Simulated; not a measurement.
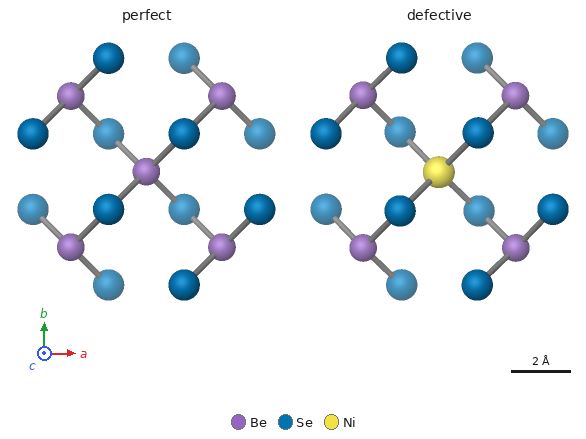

Left: perfect BeSe. Right: the same region with one point defect, after relaxing the atoms in a supercell of 64 sites. The picture is a ball-and-stick view of the atoms within 4.6 Å of one point, in a slice 4.2 Å thick across the line of sight, seen along the c axis.

The calculation used an electronic-structure code, DFT, PBEsol, PAW, plane waves. Settings: plane-wave cutoff 420 eV; k-point mesh 1 × 1 × 1; mesh shifted by (0.25, 0.25, 0.25); collinear spin. Fermi-Dirac smearing of 0.01 eV. A uniform background neutralises the charged cell. The axes drawn are those of the host's conventional cell.

**What kind of defect was made?**

A beryllium atom is replaced by nickel.

The charge state of the cell is +1.

**What does the relaxation do around it?**

In the host the Be atom has 4 Se at 2.22 Å; the Ni atom ends with 4 Se at 2.31 Å. Of the host's atoms, a selenium atom moves furthest from its site, by 0.10 Å. The cell's net moment is 3.00 μB.

Limits of the set-up: the cell is charged, on a uniform background, and energies carry no finite-size correction.

Timing: the PBEsol relaxation behind this (64 atoms in its input) needed 7.1 s of wall time on one NVIDIA GB200 GPU, with 8 threads of Arm Neoverse V2. The machine was shared, and the program was a development build.
